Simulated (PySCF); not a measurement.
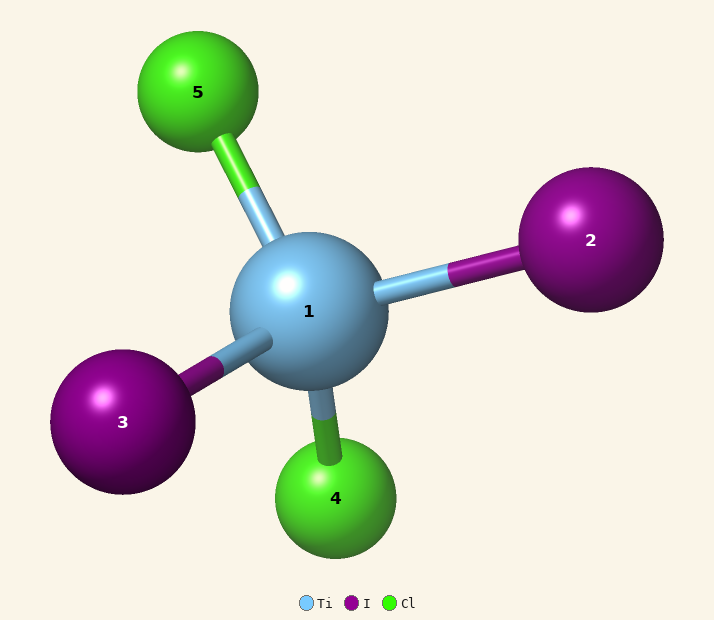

Numbered structure. The species is neutral and a spin singlet. The geometry was computed by an optimisation with PBE0-D3(BJ)/def2-SVP. No frequency run is at hand to confirm it as a minimum.

Which atoms are bonded, and how long are the bonds?

```csv
bond,length (Å)
Ti1–I2,2.529
Ti1–I3,2.526
Ti1–Cl4,2.149
Ti1–Cl5,2.147
```

Run time: the PBE0-D3(BJ)/def2-SVP geometry optimisation behind this (5 atoms in its input) needed 2.3 min of wall time on one thread of Arm Neoverse V2, with a peak memory of 0.49 GiB. The host was shared, so the time is rough.
